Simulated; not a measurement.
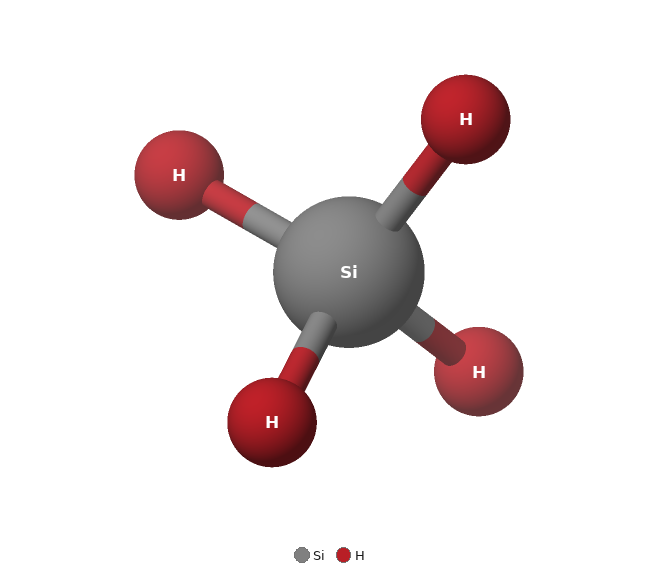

Computed geometry: PBE0-D4/def2-TZVP optimisation. Method: RKS PBE0-D4/def2-TZVP.

Predict the main results.

The species is SiH₄.
- harmonic zero-point energy: 81.5 kJ/mol

Time and hardware: the PBE0-D4/def2-TZVP vibrational analysis behind this (5 atoms in its input) took 6.5 s on 4 threads of Intel Xeon Platinum 8259CL. The host was shared, and the program was a development build.
